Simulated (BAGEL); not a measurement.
**AlHOF (SMILES [O][AlH][F]): FCI/STO-3G (density fitting with qzvpp-jkfit)**

Aim: the vertical doublet–quartet gap of AlHOF at FCI/STO-3G (density fitting with qzvpp-jkfit), from 2 runs. 

The calculation is run with BAGEL 1.2.2.

2 further runs of the same task are left out: 2 that didn't finish.

## 1. The system as given

The species is AlHOF (4 atoms), meant as a doublet with charge 0. SMILES: `[O][AlH][F]`. The shape is that of a PBE0-D4/def2-TZVP optimisation.

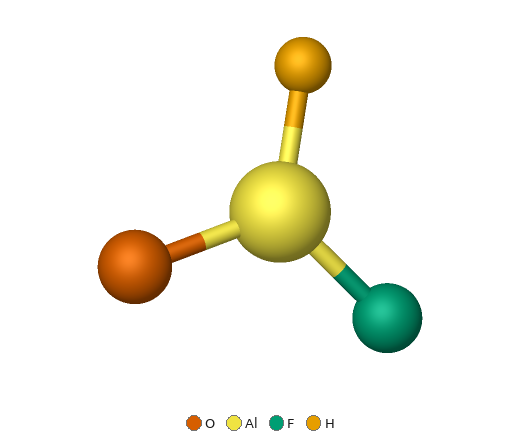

The structure, seen from a chosen angle (oxygen orange, aluminium yellow, fluorine teal, hydrogen amber).

## 2. The energy at FCI/STO-3G (density fitting with qzvpp-jkfit)

calc.json reads:

```json
{ "bagel" : [

{
  "title" : "molecule",
  "basis" : "sto-3g",
  "df_basis" : "qzvpp-jkfit",
  "angstrom" : true,
  "geometry" : [
    { "atom" : "O", "xyz" : [      -0.128300,      -1.061600,       1.299400 ] },
    { "atom" : "Al", "xyz" : [       0.038200,       0.026100,      -0.037000 ] },
    { "atom" : "F", "xyz" : [      -1.126500,      -0.010300,      -1.192200 ] },
    { "atom" : "H", "xyz" : [       1.272100,       0.985600,      -0.090400 ] }
  ]
},

{ "title" : "hf", "charge" : 1 },

{ "title" : "fci", "nstate" : 1, "ncore" : 7, "nspin" : 1 }

]}
```

Run with:

```sh
$ BAGEL_NUM_THREADS=1 BAGEL calc.json > calc.out
```

The log of the run:

```text
* using 1 threads per process

  ===============================================================
  ===============================================================

  *** Geometry ***

  { "atom" : "O", "xyz" : [     -0.242452,     -2.006133,      2.455510 ] },
  { "atom" : "Al", "xyz" : [      0.072188,      0.049322,     -0.069920 ] },
  { "atom" : "F", "xyz" : [     -2.128776,     -0.019464,     -2.252931 ] },
  { "atom" : "H", "xyz" : [      2.403921,      1.862514,     -0.170831 ] },

  Number of auxiliary basis functions:      300

  Since a DF basis is specified, we compute 2- and 3-index integrals:
    o Being stored without compression. Storage requirement is 0.001 GB

  Number of basis functions:       20
  Number of electrons      :       31

    * METHOD: MOLECULE                             0.06

  *** RHF ***

  === Nuclear Repulsion ===
    90.3172773721

[... 8 lines left out ...]
    * SCF iteration converged.
[... 1 line left out ...]
    * Permanent dipole moment:
[... 101 lines left out ...]
     * ci vector, state   0, <S^2> = 0.7500
       22222222a....     0.8974791437
       22a22222a.b..    -0.1698192424
       222a2222ab...    -0.1653058121
       22b22222a.a..     0.1402119757
       222b2222aa...     0.1279000628
       2222222a2....     0.1004005415
       2222a222a.b..    -0.0688556686
       2222b222a.a..     0.0645723190
       22a22222a..b.     0.0579004190
       2222222aa.b..    -0.0551056952
       2a222222a.b..     0.0542557932
       2222222ba.a..     0.0523998558

    * METHOD: FCI                                113.50

  ===============================================================
```

Wall time 1.9 min (1 thread of Intel Xeon 6975P-C (Granite Rapids), shared host); peak memory 1.6 GiB.

## 3. The quartet, same level

job.json reads:

```json
{ "bagel": [

{
  "title": "molecule",
  "basis": "sto-3g",
  "df_basis": "qzvpp-jkfit",
  "angstrom": "true",
  "geometry": [
    { "atom": "O", "xyz": [      -0.128300,      -1.061600,       1.299400 ] },
    { "atom": "Al", "xyz": [       0.038200,       0.026100,      -0.037000 ] },
    { "atom": "F", "xyz": [      -1.126500,      -0.010300,      -1.192200 ] },
    { "atom": "H", "xyz": [       1.272100,       0.985600,      -0.090400 ] }
  ]
},

{ "title": "hf", "charge": 1 },

{ "title": "fci", "nstate": 1, "ncore": 7, "nspin": 3 }

]}
```

Run with:

```sh
$ BAGEL_NUM_THREADS=1 BAGEL job.json > job.out
```

The log of the run:

```text
* using 1 threads per process

  ===============================================================
  ===============================================================

  *** Geometry ***

  { "atom" : "O", "xyz" : [     -0.242452,     -2.006133,      2.455510 ] },
  { "atom" : "Al", "xyz" : [      0.072188,      0.049322,     -0.069920 ] },
  { "atom" : "F", "xyz" : [     -2.128776,     -0.019464,     -2.252931 ] },
  { "atom" : "H", "xyz" : [      2.403921,      1.862514,     -0.170831 ] },

  Number of auxiliary basis functions:      300

  Since a DF basis is specified, we compute 2- and 3-index integrals:
    o Being stored without compression. Storage requirement is 0.001 GB

  Number of basis functions:       20
  Number of electrons      :       31

    * METHOD: MOLECULE                             0.06

  *** RHF ***

  === Nuclear Repulsion ===
    90.3172773721

[... 8 lines left out ...]
    * SCF iteration converged.
[... 1 line left out ...]
    * Permanent dipole moment:
[... 75 lines left out ...]
     * ci vector, state   0, <S^2> = 3.7500
       222a2222aa...     0.9268853213
       222222a2aa...     0.2106109373
       22a22222a.a..     0.0703553405
       222a2222.a..a    -0.0700007777
       222aa222aba..    -0.0677073327

    * METHOD: FCI                                 44.61

  ===============================================================
```

It took 46 s on 1 thread of Intel Xeon 6975P-C (Granite Rapids), shared host; peak memory 0.88 GiB.

## 4. Outcome

Level: FCI/STO-3G (density fitting with qzvpp-jkfit), 7 core orbitals frozen.

| quantity | value |
| --- | --- |
| doublet: total energy | -411.59602 Eh |
| quartet: total energy | -411.31585 Eh |
| vertical energy of the quartet above the doublet | 7.624 eV |

What this shows: At this shape the quartet lies 7.62 eV (176 kcal/mol) above the doublet. In a minimal basis such a difference can be off by several eV, whatever the method.
